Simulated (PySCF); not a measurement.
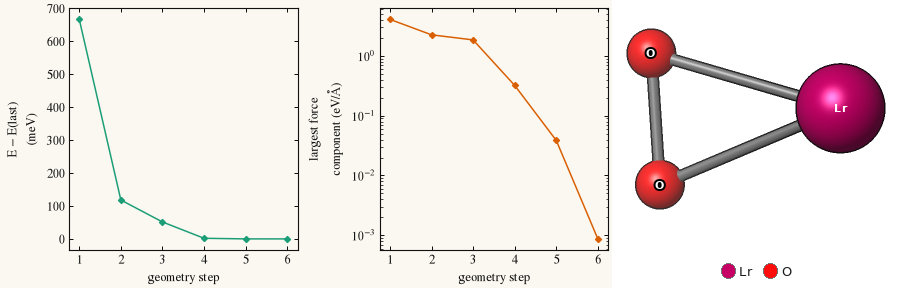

Beside the plot: the molecule at the start.

History of a geometry optimisation. The start has point group C2v, which is kept. A held symmetry can leave a saddle point.

- system: LrO2- molecule (charge −1)
- method: RKS-based PBE0, Lr Stuttgart RSC 1997 with ECP60, O def2-SVP; non-relativistic Hamiltonian with scalar-relativistic core potentials; density fitting (PySCF)

**How did the optimisation end?**

The optimisation met its thresholds at geometry 6, counting the start as the first. The energy fell by about 670 meV from the first step to the last. The largest force component goes from about 4.1 eV/Å at the start to 9 × 10⁻⁴ eV/Å at the end.

The PySCF run behind this (3 atoms in its input) needed 15 s of wall time on 4 threads (processor not recorded).
